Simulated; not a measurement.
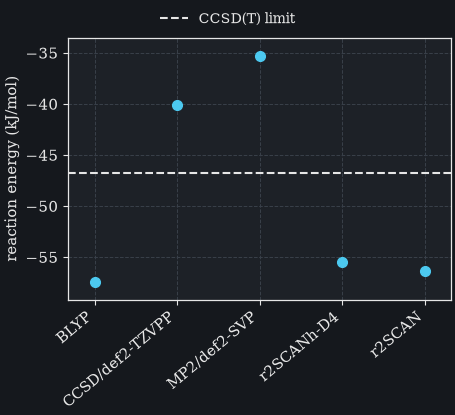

Electronic reaction energy of Ge₂NH₆F ([F][GeH2][NH][GeH3]) + HI (I) → GeH₂IF ([F][GeH2][I]) + GeNH₅ ([NH2][GeH3]) (SMILES in brackets) at several levels (functionals in def2-TZVPP unless a basis is named), isolated molecules at PBE0-D4 triple-zeta geometries, minima by their frequencies, no zero-point or thermal terms. The line is frozen-core CCSD(T) at the basis limit (MP2 extrapolated from triple and quadruple zeta, plus CCSD(T) less MP2 in a smaller set). No dispersion term is added to BLYP and r2SCAN. The distance of CCSD/def2-TZVPP and MP2/def2-SVP to the limit includes basis error. Core potentials past Kr. The limit lies 7.2 kJ/mol from CCSD(T)/def2-TZVPP, so the line itself is uncertain by a part of that.

Q: What range do the values span, the line included?

A: From −57.4 kJ/mol (BLYP) to −35.3 kJ/mol (MP2/def2-SVP).

Q: What do zero-point energy and temperature add?

A: Zero-point change 11.9 kJ/mol; at 298.15 K and 1 bar the CCSD(T) limit plus thermal terms gives an enthalpy of reaction of −37.0 and a free energy of −41.6 kJ/mol (harmonic PBE0-D4 modes, ideal gas).

Caveats: no scalar relativity up to krypton; outer-core shells are correlated without core-valence functions, which makes the correlated values less sure; spin-orbit coupling is left out, and with I it can shift these values; one conformer of each flexible molecule.
